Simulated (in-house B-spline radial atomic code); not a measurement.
Level of theory: scalar-relativistic (spin-free one-electron X2C) BHandHLYP, spin-polarised, spherical fractional occupations, Fermi nucleus, basis-set limit. Computed with an in-house B-spline radial code. The occupation of the 7s shell is varied from Th²⁺ ([Rn] 6d1 7s1 (high spin)) to Th⁺ ([Rn] 6d1 7s2 (high spin)), with spherical fractional occupations. Wanted, and plotted below: the total energy less the straight line between the end points, and the eigenvalue of 7s↓ (the dashed line is minus the energy to take the whole electron out).

The curve is convex (below the straight line), with the largest deviation among the points computed, −0.35 eV, at 0.5. The end points differ by 12.3 eV, the energy to take the electron out. The eigenvalue, which is the slope of the energy (Janak's theorem), moves from −13.6 eV at 0.04 to −11.0 eV at 1; for a straight line it would stay constant, and a parabola would sag by an eighth of this change, scaled to a whole electron, 0.35 eV. Convexity is the delocalisation error: fractional charges are too low in energy. Exact exchange at spherical fractional occupations leaves self-interaction in partly filled shells, which adds to the curvature.

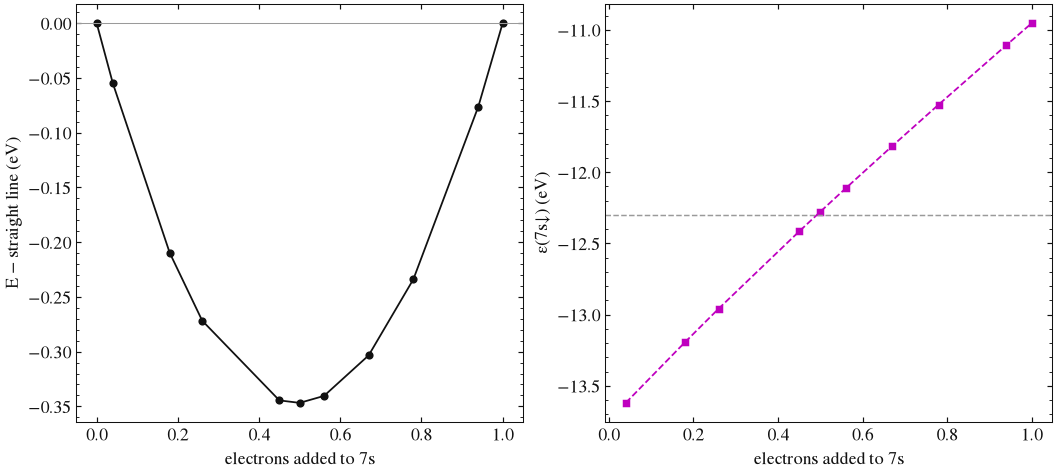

Run times: 11 timed runs behind this took 0.31 to 0.4 s of wall time each (median 0.32 s), on one thread (processor not recorded).
